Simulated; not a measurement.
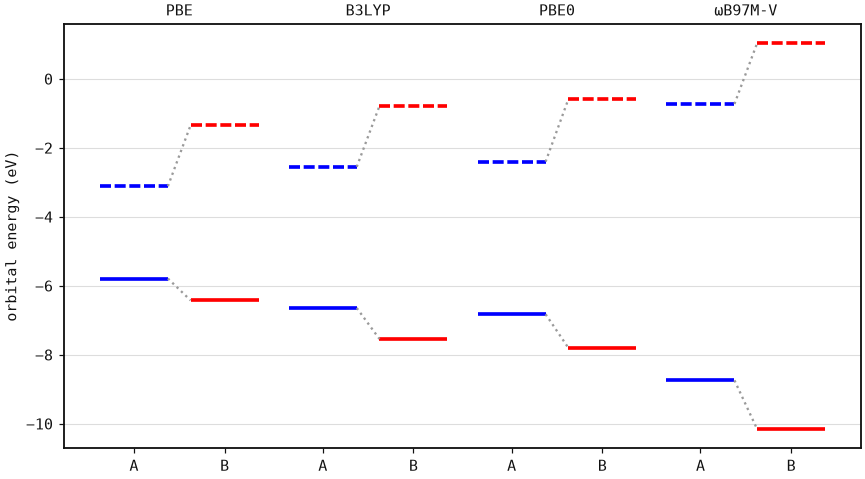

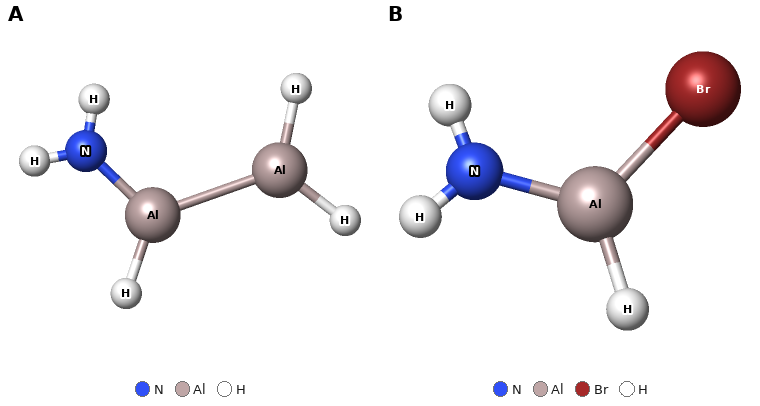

One change: A, Al₂NH₅ (SMILES [NH2][AlH][AlH2]), becomes B, AlNH₃Br (SMILES [NH2][AlH][Br]). AlH₂ on Al is replaced by Br. HOMO (solid) and LUMO (dashed) computed in def2-TZVPP at PBE0-D4/def2-TZVP geometries, both minima by their frequencies, gas phase. Empty levels above zero depend strongly on the basis.

What does the change do to HOMO and LUMO?

Answer. PBE: the HOMO falls by 0.63 eV, the LUMO rises by 1.77 eV, and the separation goes from 2.68 to 5.08 eV. B3LYP: the HOMO falls by 0.90 eV, the LUMO rises by 1.76 eV, and the separation goes from 4.09 to 6.75 eV. PBE0: the HOMO falls by 0.97 eV, the LUMO rises by 1.81 eV, and the separation goes from 4.42 to 7.20 eV. ωB97M-V: the HOMO falls by 1.42 eV, the LUMO rises by 1.76 eV, and the separation goes from 8.01 to 11.19 eV.

Do the functionals agree on the effect?

Answer. They agree on the direction for both levels; the HOMO shift lies between −1.42 and −0.63 eV and the LUMO shift between 1.76 and 1.81 eV, while the separations themselves differ by up to 6.1 eV between functionals.
